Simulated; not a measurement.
## Electronic structure of CH₄Cl₂Si in real space

Input

```
crystal:
  periodic: [false, false, false]
  atoms:
    - { symbol: Si, position_ang: [-0.498696, -0.644644, -0.216191] }
    - { symbol: Cl, position_ang: [0.532193, -2.351072, -0.706198] }
    - { symbol: Cl, position_ang: [-1.808463, -0.195798, -1.731965] }
    - { symbol: H, position_ang: [-1.145317, -0.743666, 1.051745] }
    - { symbol: C, position_ang: [0.579244, 0.765977, 0.287494] }
    - { symbol: H, position_ang: [1.274114, 1.166984, -0.453651] }
    - { symbol: H, position_ang: [-0.086295, 1.571883, 0.612021] }
    - { symbol: H, position_ang: [1.15322, 0.430237, 1.156745] }
basis:
  gaussian: { orbitals: def2-SVP }
hamiltonian:
  xc: { name: BHLYP }
relax:
  f_tol: 0.03
  max_steps: 50
output:
  orbitals: {}
```

Command:

```sh
dft run input.yaml --threads 2 --pin off --max-ram 3072MiB --backend cpu --events-out ev --progress --plain --runs-dir out
```

The fields are those of the run's last geometry, not of the input's.

The calculation used an electronic-structure code, RKS BHLYP/def2-SVP.

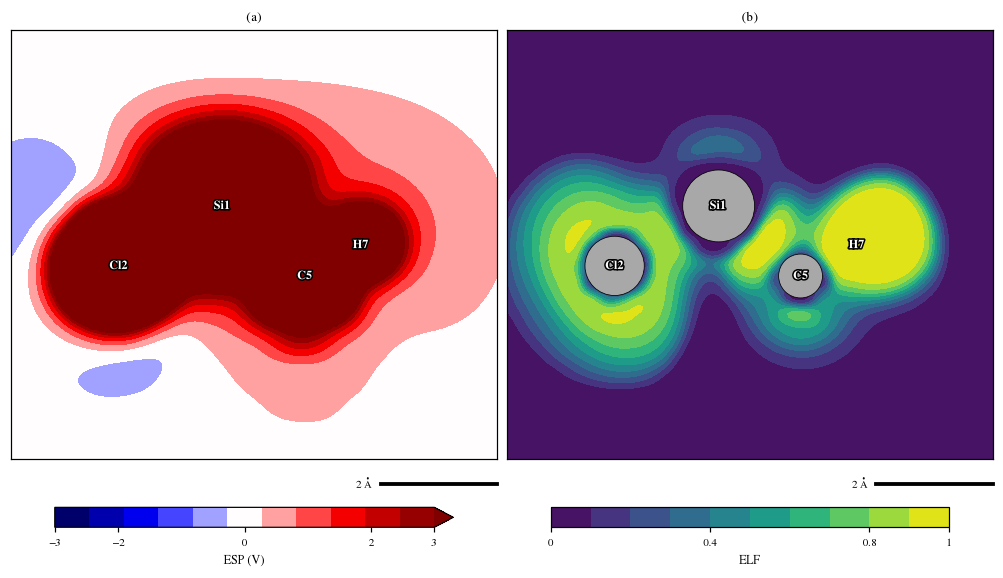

Figure 1. (a) electrostatic potential; (b) ELF on the plane of atoms Cl2, Si1 and C5. Grey discs cover the atomic cores in the ELF map.

> Read the bonding off the picture.

The plane passes through Si, Cl, C and H nuclei.
C–Si (1.85 Å): the ELF peaks at about 0.95 between the atoms (localised, covalent bonding).
Si–Cl (2.06 Å): the ELF peaks at about 0.90 between the atoms; a polar covalent bond.
C–H (1.09 Å): the ELF climbs to about 1 towards the hydrogen, as it does in any bond to H; an ordinary covalent bond to hydrogen.
The ELF also peaks beside Cl2, away from the bonds: lone-pair regions.
In this plane, outside the dense part of the molecule, the potential is most negative (−0.5 V) near Cl2.

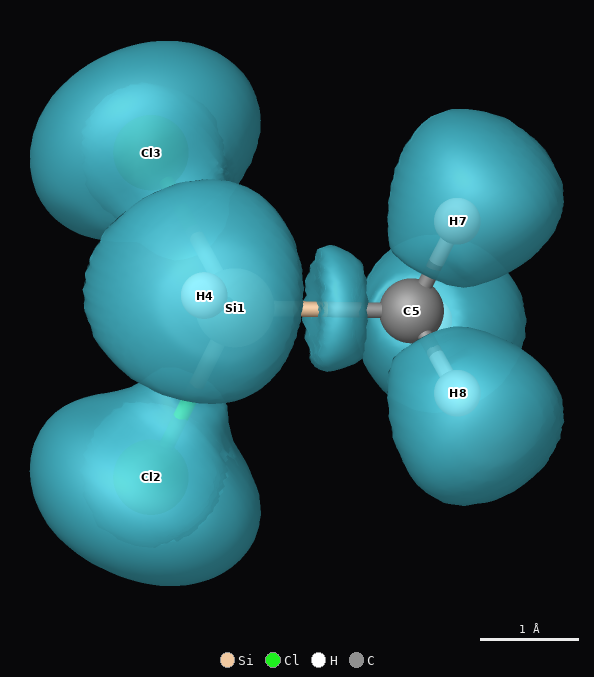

Figure 2. Isosurface of the ELF at 0.8 (cyan), seen across its widest extent. Only the valence region is drawn (cores and ρ < 0.01 e/Å³ removed).

> What do the ELF domains correspond to?

The surface consists of one region between bonded C–Si atoms (shared pairs), four regions around hydrogen nuclei and two regions on Cl in which the atom's valence shell and bonds are merged.

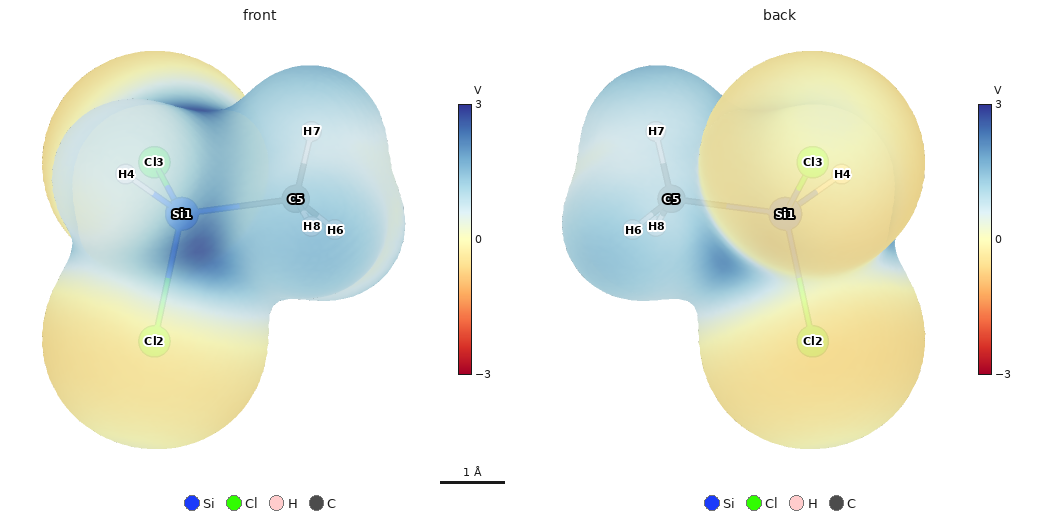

Figure 3. The electrostatic potential painted on the density surface at 0.004 e/bohr³, seen from the front and from behind; the colour scale runs from red (negative) to blue (positive).

> Describe the electrostatic potential map.

The most negative region (about −0.5 V) lies over Cl2 and Cl3, the most positive (about +2.5 V) over Si1.

Cost: the BHLYP/def2-SVP relaxation behind this (8 atoms in its input) took 9 s on 2 threads of Intel Xeon 6975P-C (Granite Rapids), with a peak memory of 0.19 GiB. The host was shared with other jobs. The program was a development build.
